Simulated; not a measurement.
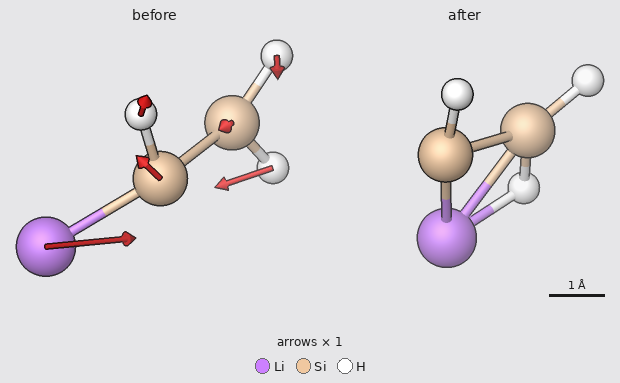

The structure of LiSi$_{2}$H$_{3}$ before (left) and after (right) a relaxation, at one scale. The red arrows give the displacements, at their true length.

Style: ball-and-stick. Shown from a free direction.

Method: RKS PBE0-D4/def2-TZVP. Settings: force threshold 0.005 eV/Å; at most 200 steps.

What changed between the two?

The energy falls by 0.355 eV in 29 accepted moves (31 points after the start). Largest force component: 0.58 eV/Å at the start, 0.0031 eV/Å at the end. The line search rejected the trial steps at points 12, 14 of the run, counted from 0. The largest move after the best rigid fit is that of the Li atom, 2.04 Å. By element the largest moves are Li 2.04 Å, H 1.15 Å, Si 0.74 Å. Among the contacts that change: H–Li 4.893 → 1.870 Å, Li–Si 4.252 → 2.466 Å, Li–Si 2.437 → 2.350 Å, H–Si 1.472 → 1.533 Å. New bonds form: H–Li (4.89 → 1.87 Å). Among the angles between lasting bonds that change: Li–Si–Si 133.1° → 65.8°, Li–Si–H 104.4° → 168.0°, Si–Si–H 133.5° → 146.3°. Cost: 2.1 min on 2 threads of Intel Xeon Platinum 8259CL @ 2.50GHz, on a shared host.
